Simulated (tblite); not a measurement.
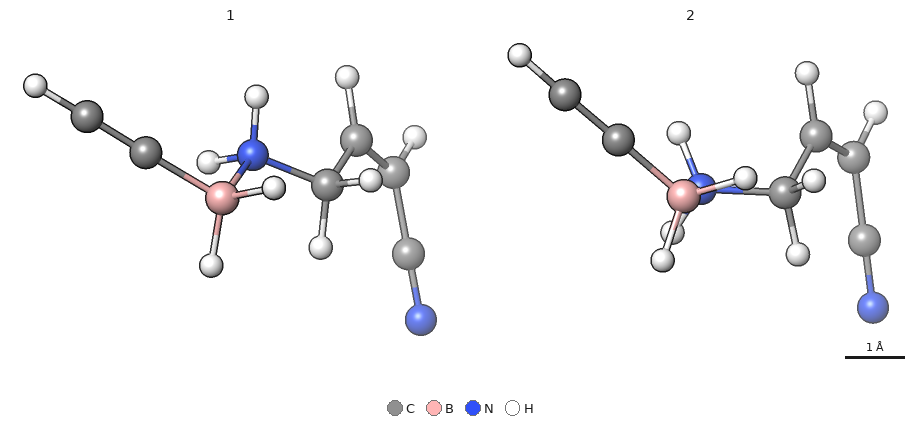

Two geometries of C$_{6}$H$_{9}$BN$_{2}$, drawn at one scale. One is the start of a relaxation, the other its converged end. Style: ball-and-stick. Shown from a free direction.

Method: GFN2-xTB geometry optimisation, gas phase in tblite 0.8.0. 

**Which geometry has the lower energy?**

Structure 1 is the relaxed one. The energy falls by 72.4 kJ/mol in 98 geometry steps. An H atom moves most after the best rigid fit: 1.20 Å. Largest moves by element: H 1.20 Å, N 0.67 Å, C 0.48 Å, B 0.15 Å. Among the contacts that change: B–N 1.546 → 1.663 Å, H–N 1.055 → 1.017 Å, C–C 1.239 → 1.202 Å, C–C 1.445 → 1.410 Å. Among the angles between lasting bonds that change: C–B–N 111.3° → 103.6°, C–B–H 107.2° → 113.4°, C–C–H 121.0° → 115.0°. Groups turn about B–N by about 35°, C–N by about 35°, C–C by about 20°.

Cost: the GFN2-xTB geometry optimisation behind this (18 atoms in its input) took 1.1 s (wall time) on one thread of Arm Neoverse N1, with a peak memory of 0.18 GiB. The host was shared with other jobs.
